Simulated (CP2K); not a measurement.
# CH8BN (SMILES [BH3-][NH2+]C): BLYP-D3(BJ)/DZVP-MOLOPT-SR-GTH (core potential)

What is the vertical singlet–triplet gap of CH8BN at BLYP-D3(BJ)/DZVP-MOLOPT-SR-GTH (core potential)? 

The calculation is run with CP2K 2026.2.

2 further runs of the same task are left out: 2 set aside as unsound or not needed. Runs told in other sessions of the task aren't counted.

### Step 1. The system as given

CH8BN: 11 atoms, total charge 0, spin state singlet. SMILES: `[BH3-][NH2+]C`. The coordinates come from a PBE0-D4/def2-TZVP relaxation.

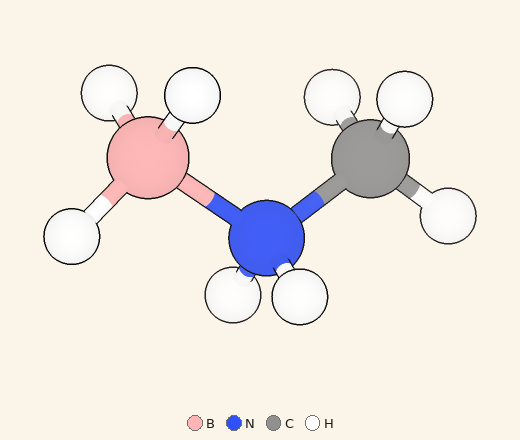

The structure, seen from a chosen angle (boron pink, nitrogen blue, carbon grey, hydrogen white).

### Step 2. A single-point energy at BLYP-D3(BJ)/DZVP-MOLOPT-SR-GTH (core potential)

job.inp

```
&GLOBAL
 PROJECT job
 RUN_TYPE ENERGY
 PRINT_LEVEL MEDIUM
&END GLOBAL

&FORCE_EVAL
 METHOD QS
 &DFT
  BASIS_SET_FILE_NAME BASIS_MOLOPT
  POTENTIAL_FILE_NAME GTH_POTENTIALS
  CHARGE 0
  MULTIPLICITY 1
  &QS
   METHOD GPW
   EPS_DEFAULT 1.0E-10
  &END QS
  &MGRID
   CUTOFF 400
   REL_CUTOFF 50
   NGRIDS 4
  &END MGRID
  &POISSON
   PERIODIC NONE
   POISSON_SOLVER MULTIPOLE
  &END POISSON
  &SCF
   SCF_GUESS ATOMIC
   EPS_SCF 1.0E-06
   MAX_SCF 150
   ADDED_MOS 5
   &DIAGONALIZATION
    ALGORITHM STANDARD
   &END DIAGONALIZATION
   &MIXING
    METHOD BROYDEN_MIXING
    ALPHA 0.3
    NBUFFER 8
   &END MIXING
  &END SCF
  &XC
   &XC_FUNCTIONAL BLYP
   &END XC_FUNCTIONAL
   &VDW_POTENTIAL
    POTENTIAL_TYPE PAIR_POTENTIAL
    &PAIR_POTENTIAL
     TYPE DFTD3(BJ)
     PARAMETER_FILE_NAME dftd3.dat
     REFERENCE_FUNCTIONAL BLYP
     R_CUTOFF 15
    &END PAIR_POTENTIAL
   &END VDW_POTENTIAL
  &END XC
  &PRINT
   &MOMENTS
    PERIODIC F
    REFERENCE COM
    MAX_MOMENT 1
   &END MOMENTS
   &MO ON
    ENERGIES T
    OCCUPATION_NUMBERS T
    NDIGITS 6
    &EACH
     QS_SCF 0
    &END EACH
    ADD_LAST NUMERIC
   &END MO
   &HIRSHFELD OFF
   &END HIRSHFELD
  &END PRINT
 &END DFT
 &SUBSYS
  &CELL
   ABC [angstrom] 10.6 10.4 9.2
   PERIODIC NONE
  &END CELL
  &COORD
   B     -0.828400     1.032000    -0.205100
   N     -0.349500    -0.497500     0.070800
   C      1.107800    -0.661100     0.155200
   H     -2.040900     0.991000    -0.245400
   H     -0.325100     1.341700    -1.265700
   H     -0.402900     1.677500     0.731200
   H     -0.783500    -0.815200     0.932300
   H     -0.721000    -1.084700    -0.669900
   H      1.475700    -0.024100     0.957600
   H      1.543500    -0.317100    -0.781300
   H      1.389800    -1.699400     0.341100
  &END COORD
  &TOPOLOGY
   &CENTER_COORDINATES
   &END CENTER_COORDINATES
  &END TOPOLOGY
  &KIND B
   BASIS_SET DZVP-MOLOPT-SR-GTH-q3
   POTENTIAL GTH-BLYP-q3
  &END KIND
  &KIND N
   BASIS_SET DZVP-MOLOPT-SR-GTH-q5
   POTENTIAL GTH-BLYP-q5
  &END KIND
  &KIND C
   BASIS_SET DZVP-MOLOPT-SR-GTH-q4
   POTENTIAL GTH-BLYP-q4
  &END KIND
  &KIND H
   BASIS_SET DZVP-MOLOPT-SR-GTH-q1
   POTENTIAL GTH-BLYP-q1
  &END KIND
 &END SUBSYS
&END FORCE_EVAL
```

On the command line:

```
$ OMP_NUM_THREADS=1 cp2k.psmp job.inp > job.out
```

The program printed:

```text
CP2K| version string:                                       CP2K version 2026.2
[...]
 GLOBAL| Method name                                                        CP2K
[...]
 GLOBAL| Run type                                                         ENERGY
[...]
 DFT| Spin restricted Kohn-Sham (RKS) calculation                            RKS
 DFT| Multiplicity                                                             1
[...]
 DFT| Charge                                                                   0
[...]
 FUNCTIONAL| BECKE88:
 FUNCTIONAL| LYP:
[...]
 QS| Method:                                                                 GPW
[...]
 QS| Density cutoff [a.u.]:                                                200.0
[...]
 QS| Relative density cutoff [a.u.]:                                        25.0
[...]
                             - Atoms:                                         11
[...]
                             - Spherical basis functions:                     79
[...]
 Number of electrons:                                                         20
[...]
     1 NoMix/Diag. 0.30E+00    0.9     1.31184606       -22.1123295183 -2.21E+01
[...]
    19 Broy./Diag. 0.30E+00    1.2     0.00000057       -23.1544703399  4.48E-06
  *** SCF run converged in    19 steps ***
[...]
  Overlap energy of the core charge distribution:               0.00000498343063
  Self energy of the core charge distribution:                -55.55303230975430
  Core Hamiltonian energy:                                     17.83219400711681
  Hartree energy:                                              22.78051177389558
  Exchange-correlation energy:                                 -8.20136076903516
  Dispersion energy:                                           -0.01278802558510
  Total energy:                                               -23.15447033993153
[...]
                     Mulliken Population Analysis
 #  Atom  Element  Kind  Atomic population                           Net charge
       1     B        1          3.589600                             -0.589600
       2     N        2          4.927996                              0.072004
       3     C        3          4.175515                             -0.175515
       4     H        4          0.937157                              0.062843
       5     H        4          0.938590                              0.061410
       6     H        4          0.938561                              0.061439
       7     H        4          0.859669                              0.140331
       8     H        4          0.859754                              0.140246
       9     H        4          0.920962                              0.079038
      10     H        4          0.920956                              0.079044
      11     H        4          0.931239                              0.068761
 # Total charge                             20.000000                  0.000000
[...]
  Dipole moment [Debye]
    X=  0.1711174E+01 Y= -0.4823692E+01 Z=  0.8789527E+00  Total=      5.1931377
 ENERGY| Total FORCE_EVAL ( QS ) energy [hartree]            -23.154470339931532
[...]
```

Wall time 23 s (1 thread of Arm Neoverse V1, shared host); peak memory 1.4 GiB.

### Step 3. The triplet, same level

calc.inp

```
&FORCE_EVAL
 METHOD Quickstep
 &DFT
  BASIS_SET_FILE_NAME BASIS_MOLOPT
  POTENTIAL_FILE_NAME GTH_POTENTIALS
  CHARGE 0
  MULTIPLICITY 3
  UKS T
  ! Quickstep
  &QS
   METHOD GPW
   EPS_DEFAULT 1.0E-10
  &END QS
  ! real-space grids
  &MGRID
   CUTOFF 400
   REL_CUTOFF 50
   NGRIDS 4
  &END MGRID
  ! cluster boundary conditions
  &POISSON
   PERIODIC NONE
   POISSON_SOLVER MULTIPOLE
  &END POISSON
  ! SCF settings
  &SCF
   SCF_GUESS ATOMIC
   EPS_SCF 1.0E-05
   MAX_SCF 40
   &OT ON
    MINIMIZER DIIS
    PRECONDITIONER FULL_ALL
   &END OT
   &OUTER_SCF
    EPS_SCF 1.0E-05
    MAX_SCF 2
   &END OUTER_SCF
  &END SCF
  ! exchange and correlation
  &XC
   &XC_FUNCTIONAL BLYP
   &END XC_FUNCTIONAL
   &VDW_POTENTIAL
    POTENTIAL_TYPE PAIR_POTENTIAL
    &PAIR_POTENTIAL
     TYPE DFTD3(BJ)
     PARAMETER_FILE_NAME dftd3.dat
     REFERENCE_FUNCTIONAL BLYP
     R_CUTOFF 15
    &END PAIR_POTENTIAL
   &END VDW_POTENTIAL
  &END XC
  &PRINT
   &MOMENTS
    PERIODIC F
    REFERENCE COM
    MAX_MOMENT 1
   &END MOMENTS
   &MO_CUBES
    NLUMO 2
    NHOMO -1
    WRITE_CUBE F
   &END MO_CUBES
   &HIRSHFELD OFF
   &END HIRSHFELD
  &END PRINT
 &END DFT
 ! atoms, cell and kinds
 &SUBSYS
  &CELL
   ABC [angstrom] 10.6 10.4 9.2
   PERIODIC NONE
  &END CELL
  &COORD
   B     -0.828400     1.032000    -0.205100
   N     -0.349500    -0.497500     0.070800
   C      1.107800    -0.661100     0.155200
   H     -2.040900     0.991000    -0.245400
   H     -0.325100     1.341700    -1.265700
   H     -0.402900     1.677500     0.731200
   H     -0.783500    -0.815200     0.932300
   H     -0.721000    -1.084700    -0.669900
   H      1.475700    -0.024100     0.957600
   H      1.543500    -0.317100    -0.781300
   H      1.389800    -1.699400     0.341100
  &END COORD
  &TOPOLOGY
   &CENTER_COORDINATES
   &END CENTER_COORDINATES
  &END TOPOLOGY
  &KIND B
   BASIS_SET DZVP-MOLOPT-SR-GTH-q3
   POTENTIAL GTH-BLYP-q3
  &END KIND
  &KIND N
   BASIS_SET DZVP-MOLOPT-SR-GTH-q5
   POTENTIAL GTH-BLYP-q5
  &END KIND
  &KIND C
   BASIS_SET DZVP-MOLOPT-SR-GTH-q4
   POTENTIAL GTH-BLYP-q4
  &END KIND
  &KIND H
   BASIS_SET DZVP-MOLOPT-SR-GTH-q1
   POTENTIAL GTH-BLYP-q1
  &END KIND
 &END SUBSYS
&END FORCE_EVAL

&GLOBAL
 PROJECT_NAME calc
 RUN_TYPE ENERGY
 PRINT_LEVEL MEDIUM
&END GLOBAL
```

On the command line:

```
$ OMP_NUM_THREADS=1 cp2k.psmp -i calc.inp > calc.out 2>&1
```

The program printed:

```text
CP2K| version string:                                       CP2K version 2026.2
[...]
 GLOBAL| Method name                                                        CP2K
[...]
 GLOBAL| Run type                                                         ENERGY
[...]
 DFT| Spin unrestricted (spin-polarized) Kohn-Sham calculation               UKS
 DFT| Multiplicity                                                             3
[...]
 DFT| Charge                                                                   0
[...]
 FUNCTIONAL| BECKE88:
 FUNCTIONAL| LYP:
[...]
 QS| Method:                                                                 GPW
[...]
 QS| Density cutoff [a.u.]:                                                200.0
[...]
 QS| Relative density cutoff [a.u.]:                                        25.0
[...]
                             - Atoms:                                         11
[...]
                             - Spherical basis functions:                     79
[...]
 Number of electrons:                                                         11
[...]
     1 OT DIIS     0.15E+00    1.8     0.10509201       -20.2301873186 -2.02E+01
[...]
     3 OT DIIS     0.15E+00    2.0     0.00000803       -22.8620458291 -1.29E-07
  *** SCF run converged in     3 steps ***
[...]
  Overlap energy of the core charge distribution:               0.00000498343063
  Self energy of the core charge distribution:                -55.55303230975430
  Core Hamiltonian energy:                                     17.91275792995135
  Hartree energy:                                              22.91179742144360
  Exchange-correlation energy:                                 -8.12078582861007
  Dispersion energy:                                           -0.01278802558510
  Total energy:                                               -22.86204582912389
[...]
                     Mulliken Population Analysis
 #  Atom  Element  Kind  Atomic population (alpha,beta) Net charge  Spin moment
       1     B        1         2.249833     1.327443    -0.577275     0.922390
       2     N        2         2.498271     2.414303     0.087425     0.083968
       3     C        3         2.145251     2.058947    -0.204199     0.086304
       4     H        4         0.638605     0.237199     0.124196     0.401406
       5     H        4         0.531238     0.382585     0.086177     0.148652
       6     H        4         0.530271     0.383728     0.086001     0.146543
       7     H        4         0.472020     0.407452     0.120527     0.064568
       8     H        4         0.471836     0.407546     0.120618     0.064290
       9     H        4         0.484790     0.461606     0.053604     0.023184
      10     H        4         0.484809     0.461583     0.053609     0.023226
      11     H        4         0.493076     0.457608     0.049316     0.035468
 # Total charge and spin       11.000000     9.000000     0.000000     2.000000
[...]
  Dipole moment [Debye]
    X=  0.3410983E+00 Y= -0.1305035E+01 Z=  0.2265108E+00  Total=      1.3677617
[...]
 HOMO - LUMO gap [eV] :    0.070448
 ENERGY| Total FORCE_EVAL ( QS ) energy [hartree]            -22.862045829123886
[...]
```

Wall time 90 s (1 thread of Arm Neoverse V1, shared host); peak memory 1 GiB.

### Step 4. Outcome

At BLYP-D3(BJ)/DZVP-MOLOPT-SR-GTH (core potential):

```
                                        quantity          value
                           singlet: total energy   -23.15447 Eh
                          singlet: dipole moment         5.19 D
                            singlet: HOMO energy       -6.14 eV
                            singlet: LUMO energy        1.04 eV
                          singlet: HOMO–LUMO gap        7.18 eV
                      singlet: dispersion energy  -33.57 kJ/mol
                           triplet: total energy   -22.86205 Eh
                          triplet: dipole moment         1.37 D
     triplet: HOMO energy (highest over α and β)        0.70 eV
                      triplet: dispersion energy  -33.57 kJ/mol
                                   triplet: ⟨S²⟩          2.003
vertical energy of the triplet above the singlet       7.957 eV
```

At this shape the triplet lies 7.96 eV (183 kcal/mol) above the singlet.
